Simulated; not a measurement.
# NbAs: energy against volume, part 2 of 2

Aim, for NbAs: follow energy and moments against volume.

DFT PBE, scalar-relativistic, plane waves, PAW.

### Step 8. V/V0 = 1.1, start: antiferromagnetic, doubled cell, propagation vector (0, 0, 1/2)

The input, input.yaml:

```yaml
crystal:
  lattice:
    - [0.0, 3.0006127474, 3.0006127474]
    - [3.0006127474, 0.0, 3.0006127474]
    - [6.0012254947, 6.0012254947, 0.0]
  atoms:
    - { symbol: Nb, position: [1.0, 0.0, 0.0], spin: 1.0 }
    - { symbol: As, position: [0.25, 0.25, 0.125] }
    - { symbol: Nb, position: [1.0, 0.0, 0.5], spin: -1.0 }
    - { symbol: As, position: [0.25, 0.25, 0.625] }
basis:
  ecutwfc: 420
kpoints:
  mp_grid: { grid: [12, 12, 6] }
hamiltonian:
  xc: pbe
scf:
  occupations: { method: gaussian, width: 0.1 }
  lower_state_search: "off"
output:
  forces: true
  stress: true
  eigenvalues: true
  populations: true
  write_density: true
  write_potential: true
  elf: true
  volumetric_format: npy
magnetization:
  spin_polarized: true
```

Run with:

```console
> dft run input.yaml --threads 1 --pin off --max-ram 2560MiB --backend cpu --events-out ev --progress --plain --runs-dir out
```

What it wrote (excerpt; [...] marks lines left out):

```text
Warning: RAYON_NUM_THREADS=1 ignored (pool sized by the plan → 1); use --threads N
[...]
Pseudopotentials: kind: paw
Pseudopotential: Nb, paw, valence charge 13, recommended cutoff 420 eV (normal), Nb.paw
Pseudopotential: As, paw, valence charge 15, recommended cutoff 420 eV (normal), As.paw
Functional definition: PBE
[...]
Crystal: 4 atoms, lattice volume = 108.066 Å³
Basis set: ecut = 420 eV, 2123 PW (Γ), exchange–correlation on 60×60×120 points (8 copies of the dense FFT grid, shifted against one another)
Bands: 35, of which v1, the nominal top of the filled ones, is band 28 counted from 1 (27 counted from 0)
Symmetry: 6 space group operations
Space group: R3m (ITA 160), of the structure as read, at distance tolerance 4.8e-5 Å
Magnetic group: BNS 160.68 (UNI 1298), of the structure as read, at distance tolerance 4.8e-5 Å
k-points: 98 of 864 (time reversal used)
[...]
Free energy (F): -18815.496259 eV
[...]
E sigma→0 (E₀):  -18815.485590 eV
Entropy (-TS):   -0.021337 eV (-5.334 meV/atom)
Fermi energy:    9.220183 eV
[...]
--- Forces (eV/Å), atoms counted from 1 ---
  atom   1  Nb     0.04376661     0.04376661    -0.04376661
  atom   2  As    -0.04376755    -0.04376755     0.04376755
  atom   3  Nb     0.04376661     0.04376661    -0.04376661
  atom   4  As    -0.04376755    -0.04376755     0.04376755
[...]
--- Stress (GPa, compression-positive) ---
       -6.348105       0.128812      -0.128812
        0.128812      -6.348105      -0.128812
       -0.128812      -0.128812      -6.348105
  P = ⅓ Tr σ = -6.3481 GPa (-63.481 kbar)
--- Band table (eV; the first three rows and the last of 196) ---
[...]
--- Löwdin populations: 4 sites ---
  site symbol       q [e]    m [muB]
     0     Nb     12.6328     0.9325
     1     As     15.2768    -0.0549
     2     Nb     12.6328    -0.9325
     3     As     15.2768     0.0549
  spilling = 0.003226 (of n_electrons = 56.000000)
```

Wall time 94 s (1 thread of Arm Neoverse V1, shared host); peak memory 0.62 GiB.

Site by site:

```
atom  moment in the atom's sphere (μB)  Löwdin electrons
 Nb1                              0.59             12.63
 As2                             -0.02             15.28
 Nb3                             -0.59             12.63
 As4                              0.02             15.28
```

The Löwdin counts miss 0.18 of the 56 electrons, which the atomic orbitals do not span, so they are no charges.

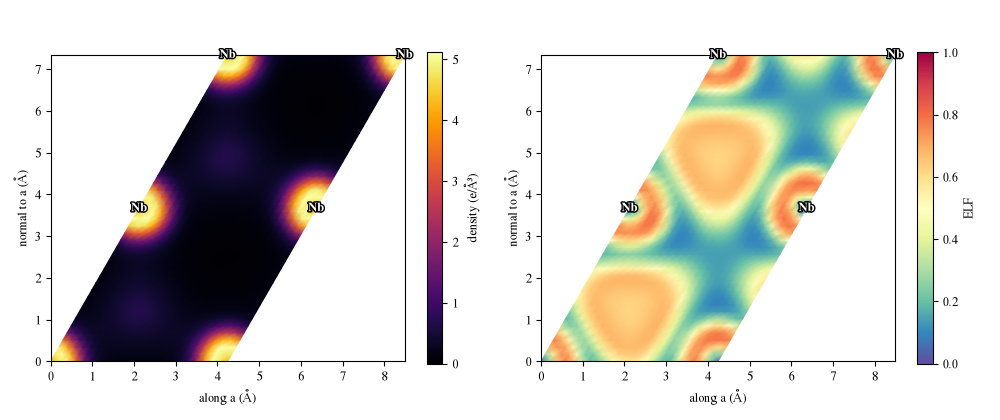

Density (left) and ELF (right) in a lattice plane of the grid's cell (edges 4.24 and 8.49 Å, at 0.000 of the third edge), which holds Nb. Only atoms in the plane are labelled. Both are smooth fields of the valence electrons: close to the nuclei they are not physical.

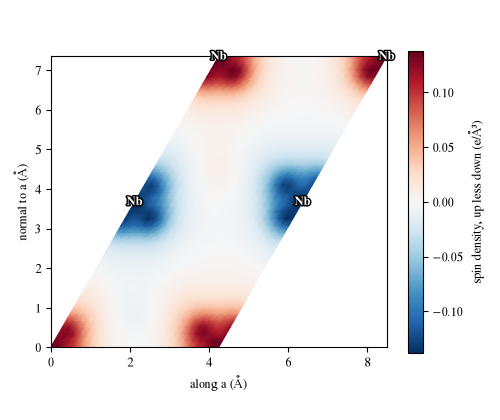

Spin density in a lattice plane of the grid's cell (edges 4.24 and 8.49 Å, at 0.000 of the third edge), which holds Nb.

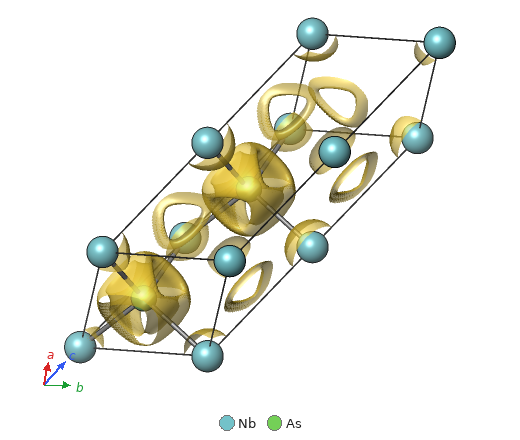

Surface of ELF = 0.66, drawn in one cell.

Maxima of ELF outside the ion cores: 0.72 on the As–Nb line, 1.0 Å from As.

This run gives -4703.8714 eV/atom at zero smearing, pressure -6.35 GPa, largest force 0.076 eV/Å and no gap on the mesh. Site moments in spheres: Nb +0.59, Nb -0.59 μB; cell moment 0.00 μB.

### Step 9. V/V0 = 1.18, start: antiferromagnetic, doubled cell, propagation vector (0, 0, 1/2)

Changes to input.yaml since step 8:

```diff
@@ -2,5 +2,5 @@
   lattice:
-    - [0.0, 3.0006127474, 3.0006127474]
-    - [3.0006127474, 0.0, 3.0006127474]
-    - [6.0012254947, 6.0012254947, 0.0]
+    - [0.0, 3.0716593992, 3.0716593992]
+    - [3.0716593992, 0.0, 3.0716593992]
+    - [6.1433187984, 6.1433187984, 0.0]
   atoms:
@@ -24,6 +24,2 @@
   populations: true
-  write_density: true
-  write_potential: true
-  elf: true
-  volumetric_format: npy
 magnetization:
```

Run with:

```console
> dft run input.yaml --threads 1 --pin off --max-ram 2560MiB --backend cpu --events-out ev --progress --plain --runs-dir out
```

What it wrote (excerpt; [...] marks lines left out):

```text
[...]
SCF converged after 17 iterations
Magnetization: 0.0000 μB (28.0000 up, 28.0000 down)
Absolute magnetization: 2.3570 μB (∫|ρ↑−ρ↓|, with the PAW one-centre terms)
Spin contamination: 0.9266 ħ² per cell (⟨S²⟩ above its minimum at these occupations)
Per-site moments (μB) at R_I (Å): [(0.7508908365526914, 1.097305716985684), (-0.030150432252373807, 1.0973057169856841), (-0.7508908365526914, 1.0973057169856841), (0.030150432252373793, 1.097305716985684)]
Free energy (F): -18815.099067 eV
[...]
E sigma→0 (E₀):  -18815.086522 eV
Entropy (-TS):   -0.025090 eV (-6.272 meV/atom)
Fermi energy:    8.313037 eV
[...]
--- Forces (eV/Å), atoms counted from 1 ---
  atom   1  Nb     0.06137711     0.06137711    -0.06137711
  atom   2  As    -0.06137647    -0.06137647     0.06137647
  atom   3  Nb     0.06137711     0.06137711    -0.06137711
  atom   4  As    -0.06137647    -0.06137647     0.06137647
[...]
--- Stress (GPa, compression-positive) ---
       -9.576082       0.144643      -0.144643
        0.144643      -9.576082      -0.144643
       -0.144643      -0.144643      -9.576082
  P = ⅓ Tr σ = -9.5761 GPa (-95.761 kbar)
--- Band table (eV; the first three rows and the last of 196) ---
[...]
--- Löwdin populations: 4 sites ---
  site symbol       q [e]    m [muB]
     0     Nb     12.5833     1.1582
     1     As     15.3271    -0.0732
     2     Nb     12.5833    -1.1582
     3     As     15.3271     0.0732
  spilling = 0.003200 (of n_electrons = 56.000000)
```

Wall time 83 s (1 thread of Arm Neoverse V1, shared host); peak memory 0.65 GiB.

Result: -4703.7716 eV/atom at zero smearing, pressure -9.58 GPa, largest force 0.106 eV/Å and no gap on the mesh. Site moments in spheres: Nb +0.75, Nb -0.75 μB; cell moment 0.00 μB.

### Step 10. The sweep of the volume side by side

The cell is scaled evenly at fixed fractional positions; V0 is the volume of the base cell. Start: antiferromagnetic, doubled cell, propagation vector (0, 0, 1/2). The moments by site are integrated in spheres around the atoms, sized by the neighbour distance.

| V/V0 | energy above the lowest (meV/atom) | pressure (GPa) | cell moment (μB) | site moments (μB) |
| --- | --- | --- | --- | --- |
| 0.80 | 422 | 32.9 | 0.00 | none over 0.05 |
| 0.86 | 186 | 19.2 | 0.00 | none over 0.05 |
| 0.92 | 56.9 | 9.4 | 0.00 | Nb +0.20, Nb -0.20 |
| 0.96 | 14.8 | 4.5 | 0.00 | Nb +0.30, Nb -0.30 |
| 1.00 | 0.00 | 0.5 | 0.00 | Nb +0.39, Nb -0.39 |
| 1.04 | 7.10 | -2.7 | 0.00 | Nb +0.47, Nb -0.47 |
| 1.10 | 49.8 | -6.3 | 0.00 | Nb +0.59, Nb -0.59 |
| 1.18 | 150 | -9.6 | 0.00 | Nb +0.75, Nb -0.75 |

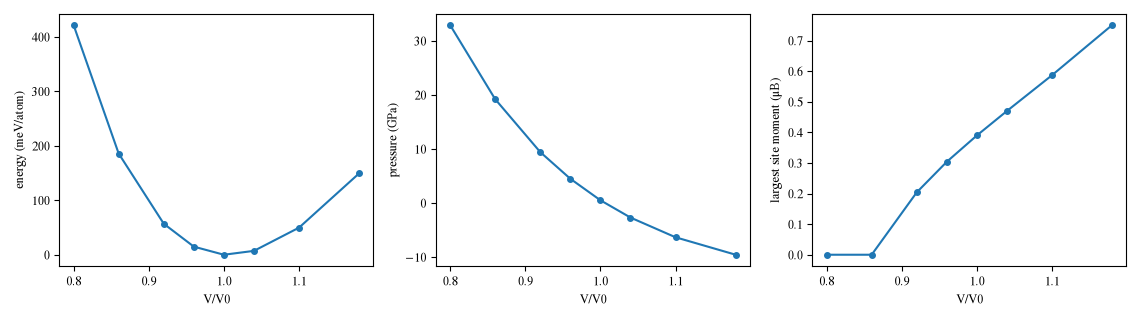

Energy above the lowest point and pressure, with the largest site moment against volume.

### Step 11. Outcome

What follows sums up all 2 parts.

| quantity | value |
| --- | --- |
| lowest point, start “antiferromagnetic, doubled cell, propagation vector (0, 0, 1/2)” | V/V0 = 1.00 |

In words: For the start “antiferromagnetic, doubled cell, propagation vector (0, 0, 1/2)” the lowest point lies at V/V0 = 1.00. The pressure passes through zero near V/V0 = 1.006, about 24.72 Å³/atom. The moments vanish at V/V0 = 0.86 and below and stand from 0.92 up, reaching 0.75 μB: expansion narrows the bands and favours magnetism.
